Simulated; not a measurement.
Ni15Sn

The calculation's input:

```
crystal:
  lattice:
    - [-3.5766382582, 3.5766382582, -3.5766382582]
    - [-3.5766382582, -3.5766382582, 3.5766382582]
    - [3.5766382582, 3.5766382582, 3.5766382582]
  atoms:
    - { symbol: Sn, position: [0.0, 0.0, 0.0] }
    - { symbol: Ni, position: [0.7441103877, 0.2558896123, 0.0], spin: 0.58 }
    - { symbol: Ni, position: [0.7441103877, 0.0, 0.2558896123], spin: 0.58 }
    - { symbol: Ni, position: [0.5, 0.5, 0.0], spin: 0.62 }
    - { symbol: Ni, position: [0.5117792245, 0.2558896123, 0.2558896123], spin: 0.58 }
    - { symbol: Ni, position: [0.5, 0.0, 0.5], spin: 0.62 }
    - { symbol: Ni, position: [0.2558896123, 0.7441103877, 0.0], spin: 0.58 }
    - { symbol: Ni, position: [0.2558896123, 0.5117792245, 0.2558896123], spin: 0.58 }
    - { symbol: Ni, position: [0.2558896123, 0.2558896123, 0.5117792245], spin: 0.58 }
    - { symbol: Ni, position: [0.2558896123, 0.0, 0.7441103877], spin: 0.58 }
    - { symbol: Ni, position: [0.0, 0.7441103877, 0.2558896123], spin: 0.58 }
    - { symbol: Ni, position: [0.0, 0.5, 0.5], spin: 0.62 }
    - { symbol: Ni, position: [0.0, 0.2558896123, 0.7441103877], spin: 0.58 }
    - { symbol: Ni, position: [0.7441103877, 0.7441103877, 0.4882207755], spin: 0.58 }
    - { symbol: Ni, position: [0.7441103877, 0.4882207755, 0.7441103877], spin: 0.58 }
    - { symbol: Ni, position: [0.4882207755, 0.7441103877, 0.7441103877], spin: 0.58 }
basis:
  ecutwfc: 420
kpoints:
  mp_grid: { grid: [8, 8, 8] }
  band_path: { path: [[0.0, 0.0, 0.0], [0.05, 0.0, 0.0]], npoints: 1 }
hamiltonian:
  xc: pbe
scf:
  occupations: { method: gaussian, width: 0.1 }
  n_extra_bands: 11
output:
  forces: true
  stress: true
  eigenvalues: true
  populations: true
  write_density: true
  write_potential: true
  elf: true
  volumetric_format: npy
magnetization:
  spin_polarized: true
```

Launched as:

```sh
dft run input.yaml --threads 4 --pin off --max-ram 10240MiB --backend cpu --events-out ev --progress --plain --runs-dir out
```

Below, planes, directions and counts refer to the conventional cell (a = 7.15 Å, b = 7.15 Å, c = 7.15 Å, α = 90.00°, β = 90.00°, γ = 90.00°).

Space group Im-3m; a generated structure, not necessarily the stable one; spin-polarised.

Method: DFT PBE, scalar-relativistic, plane waves, PAW.

Question: What can the converged valence pseudo-density, electron localisation function and spin density tell about the bonding?

Answer: Ni–Ni (2.47 Å): ρ at the midpoint is about 0.33 e/Å³; the ELF is about 0.25 at the midpoint; no shared electron pair shows on this line.
Ni–Sn (2.59 Å): ρ is about 0.34 e/Å³ halfway; the ELF is about 0.30 at the midpoint.
Ni–Ni (2.53 Å): ρ is about 0.3 e/Å³ halfway; the ELF is about 0.25 at the midpoint; no shared electron pair shows on this line.
Ni–Ni (2.59 Å): the density is about 0.28 e/Å³ at the midpoint; the ELF is about 0.25 at the midpoint: no localised pair shows between them.
The spin density sits on Ni: +0.5 μB (×30) in one cell of 32 atoms: parallel moments (a ferromagnetic arrangement) in this solution. The cell of the calculation (16 atoms) carries 7.5 μB of net spin moment.

Question: Does the calculation make it a metal, or give it a gap?

Answer: It is metallic or semimetallic at this level of theory: no gap opens.

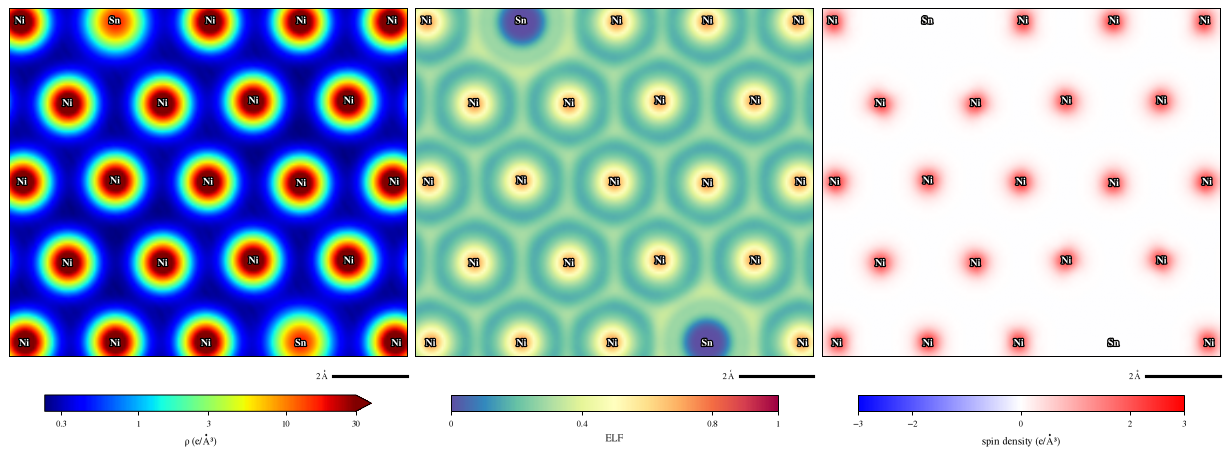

Computed valence pseudo-density, electron localisation function and spin density on the (111) plane of the conventional cell, in this order. 

The density is the valence pseudo-density of a PAW calculation; it isn't the true density close to the nuclei.

Timing: the run behind this (16 atoms in its input) took 2.3 min of wall time on 4 threads of Intel Xeon at 2.5 GHz (Skylake/Cascade Lake), with a peak memory of 1.8 GiB. The host was shared with other jobs. The program was a development build.
